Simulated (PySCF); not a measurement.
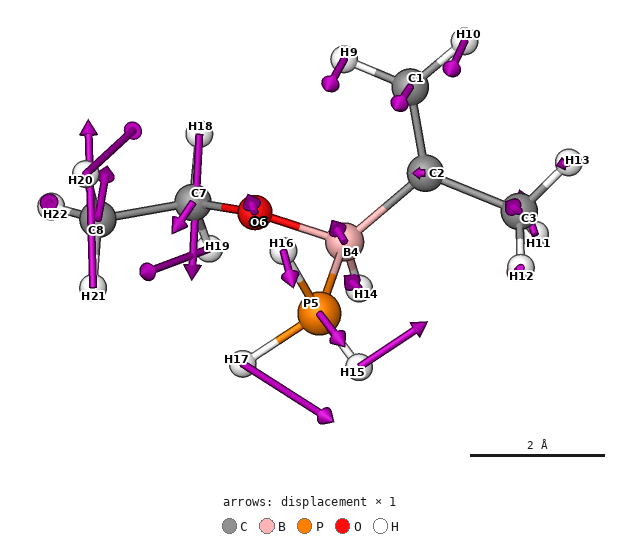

A relaxation of C₅H₁₄BOP. The starting structure is drawn; purple arrows show the displacements, at their true length. The two geometries are superimposed by the best rigid fit.

A ball-and-stick model, seen at a tilt.

The start comes from GFN2-xTB. Its atoms were then displaced at random by about 0.01 Å.

Method: PBE0-D3(BJ)/def2-SVP geometry optimisation, gas phase (PySCF 2.14.0, density-fitted response routines). 

Which element moves most?

Hydrogen: up to 2.72 Å, against 1.17 Å for carbon.

Describe the change and its energy.

The largest move after the best rigid fit is that of H20, 2.72 Å. Largest moves by element: H 2.72 Å, C 1.17 Å, P 0.80 Å, B 0.53 Å, O 0.43 Å. Some distances before and after: P5–O6 2.283 → 3.506 Å, B4–P5 2.009 → 3.147 Å, B4–O6 1.435 → 1.349 Å, C2–B4 1.631 → 1.571 Å. Bonds break, among them: B4–P5 (2.01 → 3.15 Å). Among the angles between lasting bonds that change: C2–B4–H14 114.5° → 121.6°, H15–P5–H17 97.5° → 93.9°, H20–C8–H22 111.3° → 108.3°. Among other motions, groups turn about O6–C7 by about 80°. Over 29 geometry steps the energy falls by 0.684 eV. The run took 18 min on 1 thread of AMD EPYC (shared host).
